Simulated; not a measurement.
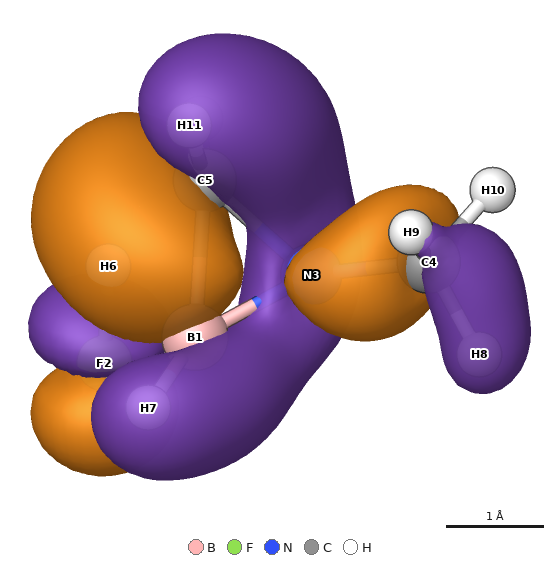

*C2H6BN···HF. The HOMO−1 at ±0.08 Å⁻³ᐟ² (orange and purple are the two phases), seen at a tilt.*

A transition-state structure; geometry: PBE0-D4/def2-TZVP.

These are results of an electronic-structure code, RKS PBE0-D4/def2-TZVPP, not measurements.

```xyz
12

B    -0.2090   -0.6271   -0.9255
F     1.1176   -1.4219   -1.7573
N     0.0859   -0.2955    0.3850
C    -0.7150    0.0260    1.5311
C     0.6653    0.6994   -0.5269
H     1.1416   -0.3348   -1.5879
H    -1.1584   -0.8497   -1.5977
H    -1.2218   -0.8772    1.8761
H    -1.4771    0.7861    1.3122
H    -0.0886    0.3956    2.3467
H     0.1222    1.6365   -0.6721
H     1.7372    0.8626   -0.3838
```

Describe this orbital and give its energy.

Answer. It lies mainly on C5 (about 35 %), F2 (about 15 %), B1 (about 15 %) and N3 (about 10 %). Its energy is −8.52 eV.

A run of the PBE0-D4/def2-TZVPP calculation behind this (12 atoms in its input) took 2.2 s of wall time on 4 threads of Arm Neoverse V2. The host was shared, so the time is rough. The program was a development build.
